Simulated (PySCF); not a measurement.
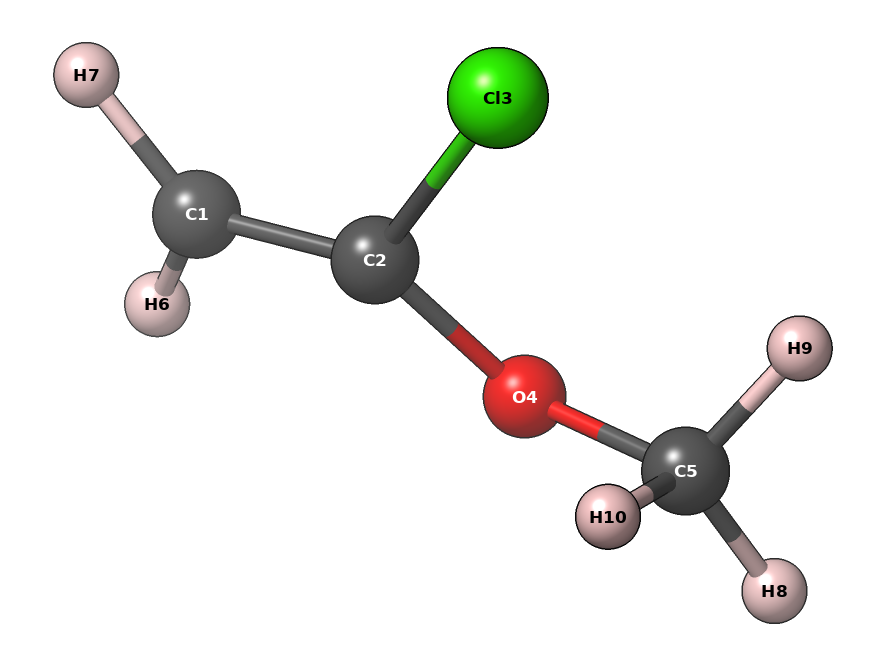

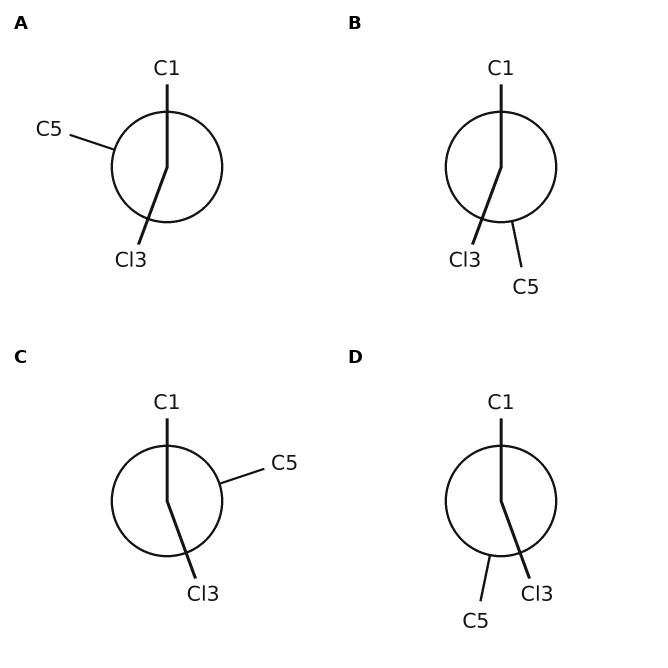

Atoms fade into the background with distance from the viewer. Bonds that would overlap in a projection are set slightly apart. Geometry: a frame of a GFN2-xTB molecular-dynamics simulation, not a minimum.

### Which Newman projection shows the view along C2–O4, with C2 in front?

D. The torsion angle Cl3–C2–O4–C5 is 32°, synclinal (gauche).

Time and hardware: the PBE0/pcSseg-1 NMR shielding run behind this (10 atoms in its input) took 15 s on one thread (processor not recorded).
